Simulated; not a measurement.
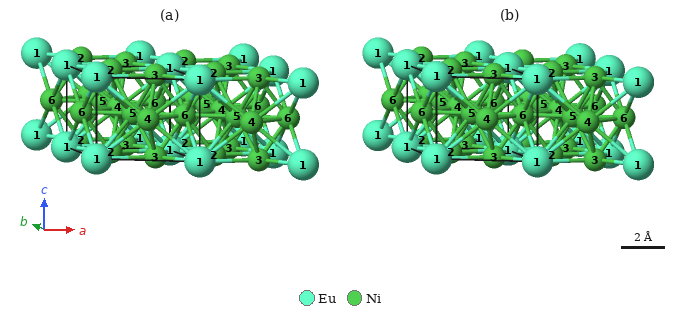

The structure of a crystal of EuNi5 (a generated structure, set up in P6/mmm) before (left) and after (right) a relaxation, at one scale.

A ball-and-stick model of the cell of the calculation, repeated 2 × 2 × 1 with one cell outlined, seen slightly off an axis.

All numbers below come from DFT PBEsol, scalar-relativistic, plane waves, PAW. Settings: plane-wave cutoff 420 eV; k-point mesh 9 × 9 × 8; occupations gaussian; smearing width 0.05 eV; collinear spin; cell and atoms relaxed; force threshold 0.005 eV/Å; at most 80 steps.

Q: Describe what moved and what it gained.

A: The atoms keep their places relative to the cell (all moves are under 0.005 Å). The volume changes by −3.9 %, with a = b 4.989 → 4.873 Å (−2.3 %), c 3.861 → 3.889 Å (+0.7 %). Among the contacts that change: Eu1–Ni2 2.880 → 2.814 Å, Ni4–Ni5 2.495 → 2.437 Å, Eu1–Ni4 3.154 → 3.117 Å, Ni2–Ni4 2.409 → 2.400 Å. The space group stays P6/mmm (No. 191). After 3 accepted moves (4 points after the start) the energy has fallen by 12.7 meV per atom. All forces vanish by symmetry, so only the cell relaxes. Pressure: −5.04 GPa at the start and 0.01 GPa at the end. The SCF was repeated once at an unchanged geometry on a basis and grid sized afresh for the cell, which shifted the energy by 0.2 meV per atom at most. The run took 47 s on 8 threads of Arm Neoverse V2 (shared host), peak memory 0.97 GiB.

Limits of the set-up: 4f states are treated without a Hubbard U.
